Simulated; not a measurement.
**C3H7NS (SMILES CN1CSC1): density, localisation and related maps**

```xyz
12

C    -1.1393    0.5193    0.7436
N     0.0635   -0.2898    0.5806
C     0.4095   -1.2125    1.6806
S     2.2905   -0.9140    1.4123
C     1.3425    0.4296    0.4144
H    -2.0078   -0.1416    0.8368
H    -1.2811    1.1375   -0.1494
H    -1.1022    1.1833    1.6322
H     0.1138   -2.2507    1.5136
H     0.1023   -0.8633    2.6803
H     1.3887    1.4006    0.9345
H     1.6855    0.5151   -0.6192
```

All numbers below come from RKS r2SCAN/6-31G.

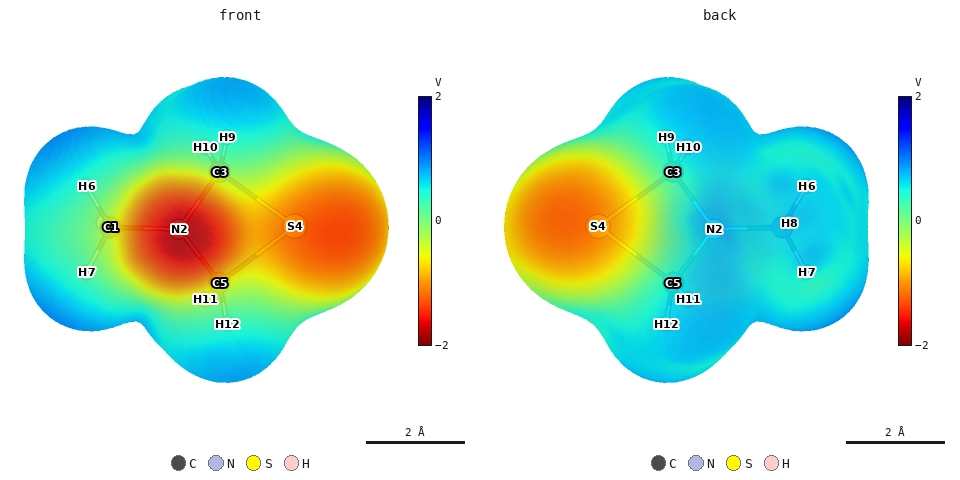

Figure 1. The electrostatic potential painted on the density surface at 0.002 e/bohr³, seen from the front and from behind; the colour scale runs from red (negative) to blue (positive).

Where is the surface potential most negative and most positive?

Answer. The most negative region (about −1.7 V, or −39 kcal/mol for a unit charge) lies over N2, the most positive (about +0.9 V, or +21 kcal/mol for a unit charge) over H6 and H7. N2 is a likely acceptor of a hydrogen bond.

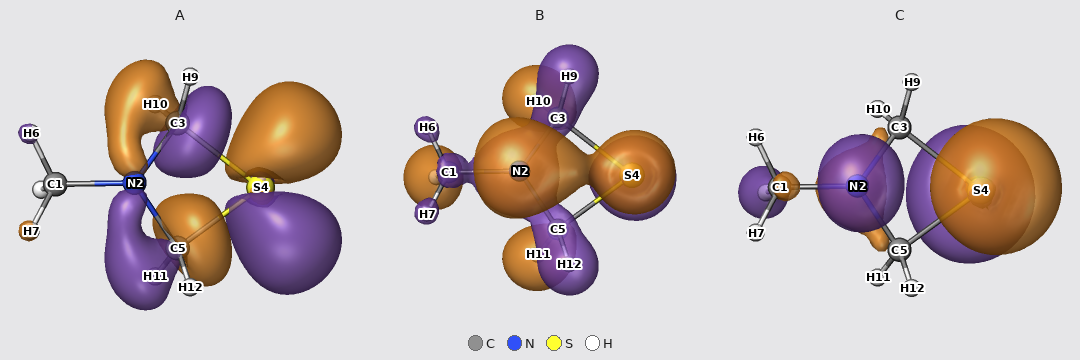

Figure 2. Three frontier orbitals at ±0.1 Å⁻³ᐟ² (orange and purple are the two phases), in no order.

Which picture is the HOMO−1, the HOMO and the LUMO?

Answer. C is the HOMO−1 (−5.59 eV). It lies mainly on S4 (about 70 %) and N2 (about 15 %); largely a lone pair of S4. B is the HOMO (−5.02 eV). Its weight (Hirshfeld) is mainly on N2 (about 45 %), S4 (about 15 %), C3 (about 5 %) and C5 (about 5 %). A is the LUMO (−0.90 eV). By Hirshfeld shares it lies mainly on S4 (about 50 %), C3 (about 20 %) and C5 (about 20 %).

What is the HOMO–LUMO gap?

Answer. 4.12 eV between the orbital energies.

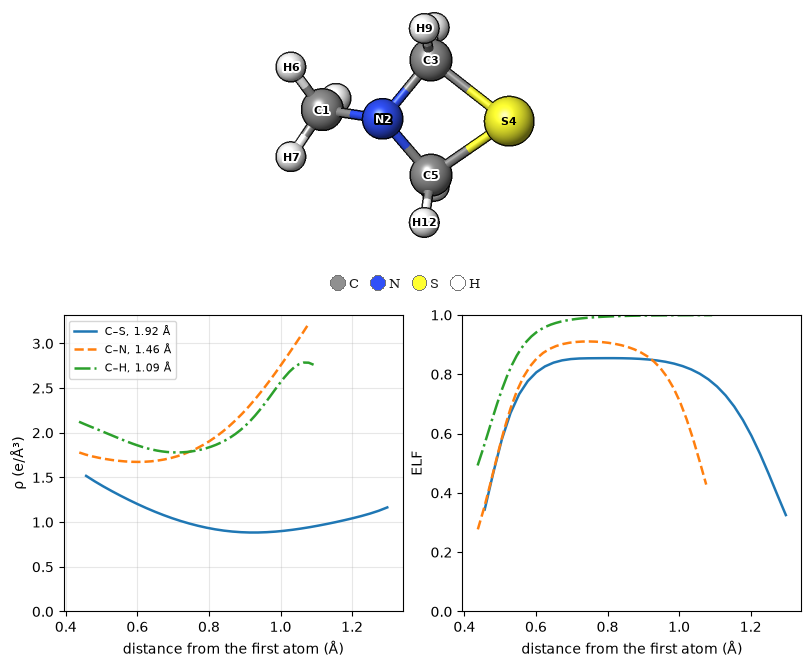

Figure 3. Electron density and ELF along straight lines between neighbouring atoms. The curves leave out the atomic cores. The structure is drawn too.

Compare the contacts.

Answer. C–S (1.92 Å): ρ is about 0.89 e/Å³ halfway; the ELF peaks at about 0.85 between the atoms; a shared electron pair.
C–N (1.46 Å): the density is about 1.8 e/Å³ at the midpoint; the ELF peaks at about 0.90 between the atoms (a covalent bond).
C–H (1.09 Å): ρ is about 1.9 e/Å³ halfway; the ELF climbs to about 1 towards the hydrogen, as it does in any bond to H; an ordinary covalent bond to hydrogen.

Cost: the r2SCAN/6-31G relaxation behind this (12 atoms in its input) took 39 s (wall time) on one thread of Arm Neoverse V2, with a peak memory of 0.16 GiB. Launch command: `dft run input.yaml --threads 1 --pin off --max-ram 2048MiB --backend cpu --events-out ev --progress --plain --runs-dir out`. The host was shared, so the time is rough. The program was a development build.
